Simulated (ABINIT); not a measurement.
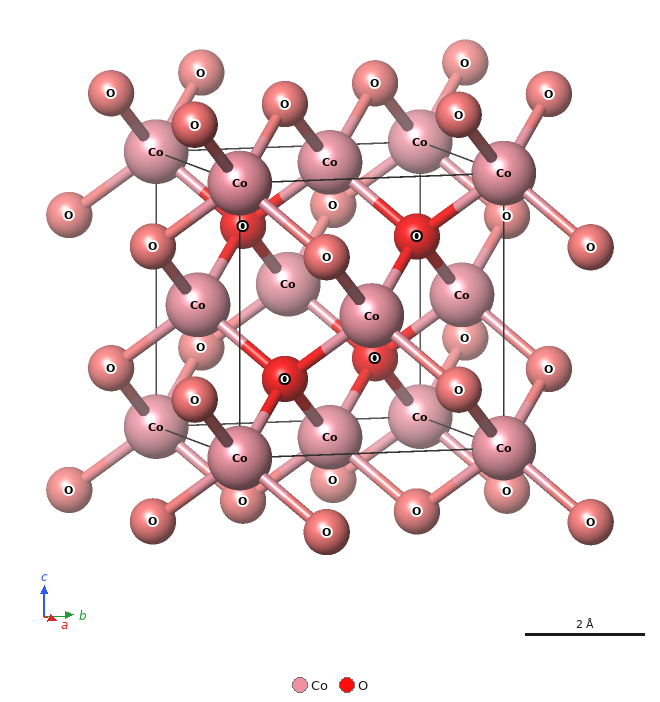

The structure (ball-and-stick view of the cell 4 times as large as that of the calculation, set on its symmetry axes, seen slightly off an axis; neighbours outside the cell are drawn fainter). An atom can appear more than once, as a periodic image. Near neighbours in the periodic cell (some may lie outside the picture): Co has 4 O at 2.03 Å; O has 4 Co at 2.03 Å.

Run report: CoO, hubbard response calculation (part 1 of 4)

System: CoO (F-43m, 2 atoms in the cell).
Method: Kohn-Sham DFT of a periodic cell, PBEsol, DFT+U, unnamed-code PAW PBE default generated set, frozen core, spin-polarised (ABINIT 10.8.3).

The structure was built on a prototype by a generator; it need not be a known phase.

Log:
```
.Version 10.8.3 of ABINIT
 DATASET    1 : space group P1 (#  1); Bravais aP (primitive triclinic)
================================================================================
 Values of the parameters that define the memory need for DATASET  1.
     intxc =       0    ionmov =       0      iscf =      17    lmnmax =      31
     lnmax =       9     mgfft =      24  mpssoang =       4    mqgrid =    3001
     natom =       2  nloc_mem =       2    nspden =       2   nspinor =       1
    nsppol =       2      nsym =       1    n1xccc =       1    ntypat =       2
    occopt =       3   xclevel =       2
       mpw =         222          nfft =       13824          nkpt =           8
 PAW method is used; the additional fine FFT grid is defined by:
   mgfftf=        30    nfftf =     27000
================================================================================
================================================================================

 DATASET    2 : space group P1 (#  1); Bravais aP (primitive triclinic)
================================================================================
 Values of the parameters that define the memory need for DATASET  2.
     intxc =       0    ionmov =       0      iscf =      17    lmnmax =      31
     lnmax =       9     mgfft =      24  mpssoang =       4    mqgrid =    3001
     natom =       2  nloc_mem =       2    nspden =       2   nspinor =       1
    nsppol =       2      nsym =       1    n1xccc =       1    ntypat =       2
    occopt =       3   xclevel =       2
       mpw =         222          nfft =       13824          nkpt =           8
 PAW method is used; the additional fine FFT grid is defined by:
   mgfftf=        30    nfftf =     27000
================================================================================
================================================================================

 DATASET    3 : space group P1 (#  1); Bravais aP (primitive triclinic)
================================================================================
 Values of the parameters that define the memory need for DATASET  3.
     intxc =       0    ionmov =       0      iscf =      17    lmnmax =      31
     lnmax =       9     mgfft =      24  mpssoang =       4    mqgrid =    3001
     natom =       2  nloc_mem =       2    nspden =       2   nspinor =       1
    nsppol =       2      nsym =       1    n1xccc =       1    ntypat =       2
    occopt =       3   xclevel =       2
       mpw =         222          nfft =       13824          nkpt =           8
 PAW method is used; the additional fine FFT grid is defined by:
   mgfftf=        30    nfftf =     27000
================================================================================
================================================================================

--------------------------------------------------------------------------------
------------- Echo of variables that govern the present computation ------------
--------------------------------------------------------------------------------
 -outvars: echo values of preprocessed input variables --------
            acell      1.8897261259E+00  1.8897261259E+00  1.8897261259E+00 Bohr
              amu      5.89332000E+01  1.59994000E+01
         atvshift1      -0.00367   -0.00367   -0.00367   -0.00367   -0.00367
                        -0.00367   -0.00367   -0.00367   -0.00367   -0.00367
                         0.00000    0.00000    0.00000    0.00000    0.00000
                         0.00000    0.00000    0.00000    0.00000    0.00000
         atvshift2       0.00184    0.00184    0.00184    0.00184    0.00184
                         0.00184    0.00184    0.00184    0.00184    0.00184
                         0.00000    0.00000    0.00000    0.00000    0.00000
                         0.00000    0.00000    0.00000    0.00000    0.00000
         atvshift3       0.00367    0.00367    0.00367    0.00367    0.00367
                         0.00367    0.00367    0.00367    0.00367    0.00367
                         0.00000    0.00000    0.00000    0.00000    0.00000
                         0.00000    0.00000    0.00000    0.00000    0.00000
           diemix      2.00000000E-01
             ecut      1.40000000E+01 Hartree
           irdwfk           1
              ixc     -116133
           jdtset        1    2    3
           kptopt           2
         kptrlatt        2    0    0      0    2    0      0    0    2
          kptrlen      1.25266546E+01
            lpawu           2      -1
         macro_uj        1
            natom           2
            nband          16
        natvshift        5
           ndtset           3
            ngfft          24      24      24
          ngfftdg          30      30      30
             nkpt           8
           nspden           2
           nsppol           2
            nstep         120
             nsym           1
           ntypat           2
           occopt           3
        pawecutdg      2.80000000E+01 Hartree
          pawovlp      3.0000000000E+01
           pawujv1    -3.6749322176E-03 Hartree
           pawujv2     1.8374661088E-03 Hartree
           pawujv3     3.6749322176E-03 Hartree
         pawxcdev           0
           prtden           0
        prtebands           0
           prteig           0
            prtwf           0
            rprim      0.0000000000E+00  2.3436418400E+00  2.3436418400E+00
                       2.3436418400E+00  0.0000000000E+00  2.3436418400E+00
                       2.3436418400E+00  2.3436418400E+00  0.0000000000E+00
          spgroup           1
           spinat      0.0000000000E+00  0.0000000000E+00  2.0000000000E+00
                       0.0000000000E+00  0.0000000000E+00  0.0000000000E+00
           tolvrs      1.00000000E-09
           tsmear      1.83747000E-03 Hartree
            typat      1  2
          usepawu           1
           useylm           1
           xangst      0.0000000000E+00  0.0000000000E+00  0.0000000000E+00
                       1.1718209200E+00  1.1718209200E+00  1.1718209200E+00
            xcart      0.0000000000E+00  0.0000000000E+00  0.0000000000E+00
                       2.2144206074E+00  2.2144206074E+00  2.2144206074E+00
             xred      0.0000000000E+00  0.0000000000E+00  0.0000000000E+00
                       2.5000000000E-01  2.5000000000E-01  2.5000000000E-01
            znucl       27.00000    8.00000

================================================================================

 chkinp: Checking input parameters for consistency, jdtset=   1.

 chkinp: Checking input parameters for consistency, jdtset=   2.

 chkinp: Checking input parameters for consistency, jdtset=   3.

================================================================================
== DATASET  1 ==================================================================

--- !DatasetInfo
iteration_state: {dtset: 1, }
dimensions: {natom: 2, nkpt: 8, mband: 16, nsppol: 2, nspinor: 1, nspden: 2, mpw: 222, }
cutoff_energies: {ecut:  14.0, pawecutdg:  28.0, }
electrons: {nelect:   2.30000000E+01, charge:   0.00000000E+00, occopt:   3.00000000E+00, tsmear:   1.83747000E-03, }
meta: {optdriver: 0, ionmov: 0, optcell: 0, iscf: 17, paral_kgb: 0, }
...

 Real(R)+Recip(G) space primitive vectors, cartesian coordinates (Bohr,Bohr^-1):
 R(1)=  0.0000000  4.4288412  4.4288412  G(1)= -0.1128963  0.1128963  0.1128963
 R(2)=  4.4288412  0.0000000  4.4288412  G(2)=  0.1128963 -0.1128963  0.1128963
 R(3)=  4.4288412  4.4288412  0.0000000  G(3)=  0.1128963  0.1128963 -0.1128963
 Unit cell volume ucvol=  1.7374020E+02 bohr^3
 Angles (23,13,12)=  6.00000000E+01  6.00000000E+01  6.00000000E+01 degrees

 Coarse grid specifications (used for wave-functions):

 getcut: wavevector=  0.0000  0.0000  0.0000  ngfft=  24  24  24
         ecut(hartree)=     14.000   => boxcut(ratio)=   2.27498

 getcut : COMMENT -
  Note that boxcut > 2.2 ; recall that boxcut=Gcut(box)/Gcut(sphere) = 2
  is sufficient for exact treatment of convolution.
  Such a large boxcut is a waste : you could raise ecut
  e.g. ecut=   18.114320 Hartrees makes boxcut=2

 Fine grid specifications (used for densities):

 getcut: wavevector=  0.0000  0.0000  0.0000  ngfft=  30  30  30
         ecut(hartree)=     28.000   => boxcut(ratio)=   2.01305

--- Pseudopotential description ------------------------------------------------
- pspini: atom type   1  psp file is ./Co.GGA_PBE-dft.xml
 Pseudopotential format is: paw10
 basis_size (lnmax)=  9 (lmn_size= 31), orbitals=   0   0   0   1   1   2   2   2   3
 Spheres core radius: rc_sph= 2.62860904
 Shapefunction is NUMERIC type: directly read from atomic data file
 Radius for shape functions =  2.62860904
 Compensation charge density is not taken into account in XC energy/potential

- pspini: atom type   2  psp file is ./O.GGA_PBE-dft.xml
 Pseudopotential format is: paw10
 basis_size (lnmax)=  5 (lmn_size= 13), orbitals=   0   0   1   1   2
 Spheres core radius: rc_sph= 1.79523982
 Shapefunction is NUMERIC type: directly read from atomic data file
 Radius for shape functions =  1.79523982
 Compensation charge density is not taken into account in XC energy/potential

   6.09525119E+02                                ecore*ucvol(ha*bohr**3)
--------------------------------------------------------------------------------

-inwffil : will read wavefunctions from disk file runi_DS1_WFK

 ******************************************
 DFT+U Method used: FLL
 ******************************************

================================================================================

--- !BeginCycle
iteration_state: {dtset: 1, }
solver: {iscf: 17, nstep: 120, nline: 4, wfoptalg: 10, }
tolerances: {tolvrs: 1.00E-09, }
...

     iter   Etot(hartree)      deltaE(h)  residm     nres2   difmagsph maxmagsph
 ETOT  1  -162.37584274477    -1.624E+02 8.380E-09 2.594E-02 2.195E+00 2.195E+00
 ETOT  2  -162.37579996014     4.278E-05 8.246E-09 1.334E-03 1.447E-02 2.210E+00
 ETOT  3  -162.37580462961    -4.669E-06 1.004E-07 1.085E-03 2.333E-03 2.212E+00
 ETOT  4  -162.37580706477    -2.435E-06 1.975E-07 4.278E-04 1.576E-04 2.212E+00
 ETOT  5  -162.37580740926    -3.445E-07 2.768E-07 6.378E-05 1.013E-03 2.211E+00
 ETOT  6  -162.37580758212    -1.729E-07 2.998E-09 3.953E-05 3.753E-04 2.211E+00
 ETOT  7  -162.37580786562    -2.835E-07 3.520E-08 1.229E-05 8.605E-04 2.210E+00
 ETOT  8  -162.37580786128     4.334E-09 3.575E-09 1.532E-06 2.228E-04 2.210E+00
 ETOT  9  -162.37580789938    -3.809E-08 4.396E-09 4.093E-06 1.510E-04 2.210E+00
 ETOT 10  -162.37580790730    -7.920E-09 7.385E-10 1.357E-07 7.434E-05 2.210E+00
 ETOT 11  -162.37580790851    -1.214E-09 1.648E-10 9.049E-08 5.123E-05 2.210E+00
 ETOT 12  -162.37580790905    -5.393E-10 1.014E-10 7.653E-08 6.990E-06 2.210E+00
 ETOT 13  -162.37580791027    -1.223E-09 5.644E-11 1.325E-08 2.369E-05 2.210E+00
 ETOT 14  -162.37580791027     5.031E-12 4.353E-11 3.653E-09 2.537E-06 2.210E+00
 ETOT 15  -162.37580791027    -2.473E-12 4.422E-12 1.224E-09 4.073E-06 2.210E+00
 ETOT 16  -162.37580791028    -1.199E-11 4.046E-11 1.087E-09 8.283E-07 2.210E+00
 ETOT 17  -162.37580791029    -4.746E-12 8.555E-12 1.556E-10 4.468E-07 2.210E+00

 At SCF step   17       nres2   =  1.56E-10 < tolvrs=  1.00E-09 =>converged.

 Cartesian components of stress tensor (hartree/bohr^3)
  sigma(1 1)=  7.70292444E-04  sigma(3 2)= -7.01757036E-09
  sigma(2 2)=  7.70292330E-04  sigma(3 1)=  2.53846323E-09
  sigma(3 3)=  7.70296612E-04  sigma(2 1)= -1.60999364E-10

--- !ResultsGS
iteration_state: {dtset: 1, }
comment   : Summary of ground state results
lattice_vectors:
- [  0.0000000,   4.4288412,   4.4288412, ]
- [  4.4288412,   0.0000000,   4.4288412, ]
- [  4.4288412,   4.4288412,   0.0000000, ]
lattice_lengths: [   6.26333,    6.26333,    6.26333, ]
lattice_angles: [ 60.000,  60.000,  60.000, ] # degrees, (23, 13, 12)
lattice_volume:   1.7374020E+02
convergence: {deltae: -4.746E-12, res2:  1.556E-10, residm:  8.555E-12, diffor: null, }
etotal    :  -1.62375808E+02
entropy   :   0.00000000E+00
fermie    :   1.74884340E-01
cartesian_stress_tensor: # hartree/bohr^3
- [  7.70292444E-04,  -1.60999364E-10,   2.53846323E-09, ]
- [ -1.60999364E-10,   7.70292330E-04,  -7.01757036E-09, ]
- [  2.53846323E-09,  -7.01757036E-09,   7.70296612E-04, ]
pressure_GPa:  -2.2663E+01
xred      :
- [  0.0000E+00,   0.0000E+00,   0.0000E+00, Co]
- [  2.5000E-01,   2.5000E-01,   2.5000E-01,  O]
cartesian_forces: # hartree/bohr
- [ -1.18323142E-06,  -5.19975818E-08,  -1.76933845E-08, ]
- [  1.18323142E-06,   5.19975818E-08,   1.76933845E-08, ]
force_length_stats: {min:   1.18450555E-06, max:   1.18450555E-06, mean:   1.18450555E-06, }
...

 Integrated electronic and magnetization densities in atomic spheres:
 ------------------------------------------------------------------------------------------------------------
 Radius=ratsph(iatom), smearing ratsm=  0.0000. Diff(up-dn)=approximate z local magnetic moment.
    Atom    Radius    up_density   dn_density  Total(up+dn)  Diff(up-dn)
    1 Co   2.62861     9.452178     7.242301     16.694478     2.209877
    2  O   1.79524     2.914804     2.669289      5.584093     0.245514
 ------------------------------------------------------------------------------------------------------------
  Sum:                12.366982     9.911590     22.278571     2.455392
 Total magnetization (from the atomic spheres):                2.455392
 Total magnetization (exact up - dn):                          2.520800

 ---------- DFT+U DATA ---------------------------------------------------

 ====== For Atom     1, occupations for correlated orbitals. lpawu =   2

 Atom   1. Occ. for lpawu and for spin  1 =   4.73593
 Atom   1. Occ. for lpawu and for spin  2 =   2.64065
 => On atom   1,  local Mag. for lpawu is       -2.095272

 == Occupation matrix for correlated orbitals:

 Occupation matrix for spin  1
     0.92812    0.00000   -0.00000    0.00000    0.00000
     0.00000    0.92812   -0.00000    0.00000    0.00000
    -0.00000   -0.00000    0.97578    0.00000    0.00000
     0.00000    0.00000    0.00000    0.92812    0.00000
     0.00000    0.00000    0.00000    0.00000    0.97578

 Occupation matrix for spin  2
     0.28676    0.00000   -0.00000   -0.00004   -0.00000
     0.00000    0.28676    0.00002    0.00000   -0.00007
    -0.00000    0.00002    0.89019    0.00000   -0.00000
    -0.00004    0.00000    0.00000    0.28676    0.00000
    -0.00000   -0.00007   -0.00000    0.00000    0.89018

 ---------- calculate U, (J) start ----------

 All pawujat  ok and equal to   1
 macro_uj=1 and nspden=2: standard determination of Hubbard U-parameter

*********************************************************************
************************  Linear Response U  ************************

 Info printed for perturbed atom:    1
```

The ABINIT run behind this (2 atoms in its input) needed 4.9 min on one thread of Intel Xeon 6975P-C (Granite Rapids). The host was shared with other jobs.
